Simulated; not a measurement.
# Layer-resolved density of states of N/Zr(0001)

The density of states of N/Zr(0001), projected onto the atoms of each layer (PBE, 6 × 6 k-points in the plane). Symbols along the top name the layers, the dashed line is the Fermi level. The brightest or darkest 1 % of values share one colour.

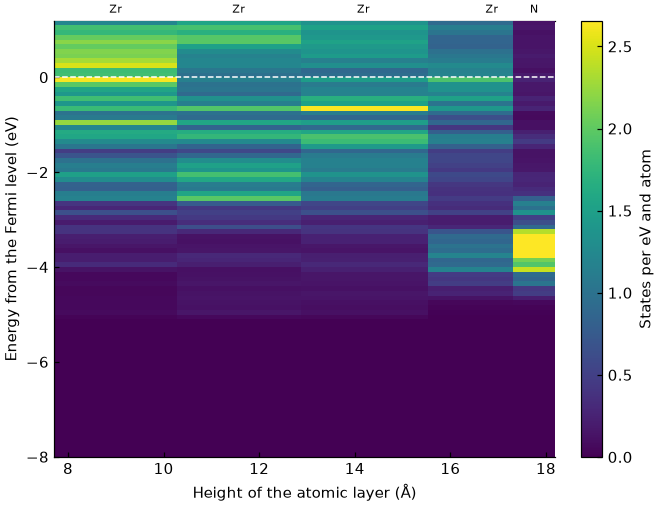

The filled N states in this window gather around −3.7 eV: 72 % of them lie within 0.75 eV of it. Within 1 eV of the Fermi level the Zr layer at 9.0 Å has the most states, 1.89 per eV and atom, and the N layer at 17.7 Å the fewest, 0.16. There is one N atom to 18.1 Å² of surface. N sits on the upper face alone, in fcc hollows; whether it would rather sit elsewhere isn't told here. The lower face is bare. Only some of the empty bands were computed, so the map stops below the last of them and may lack states near its top.

Measured cost: 5.7 min on 4 threads of Arm Neoverse V2, shared host (relaxation of atoms and DOS, PBE, Zr8N, 18 atoms, k-mesh 6×6×1, cutoff 420 eV).
